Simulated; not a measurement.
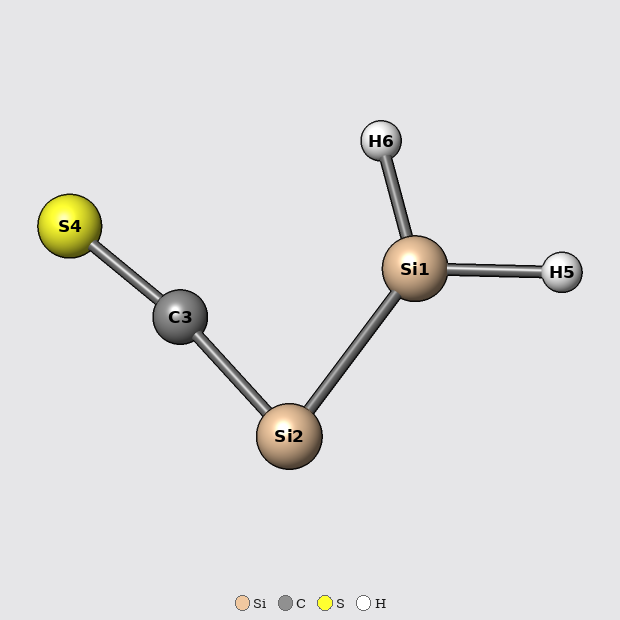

Atoms carry their numbers in the input. The geometry was computed by an optimisation with PBE0-D4/def2-TZVP. No frequency run is at hand to confirm it as a minimum.

What are the angles Si2–Si1–H5, Si2–Si1–H6, H5–Si1–H6, Si1–Si2–C3, Si2–C3–S4?

```csv
angle,degrees
Si2–Si1–H5,120.6
Si2–Si1–H6,131.1
H5–Si1–H6,108.3
Si1–Si2–C3,73.9
Si2–C3–S4,172.3
```

The PBE0-D4/def2-TZVP run behind this (6 atoms in its input) needed 32 s of wall time on 2 threads of Arm Neoverse N1. The host was shared, so the time is rough. The program was a development build.
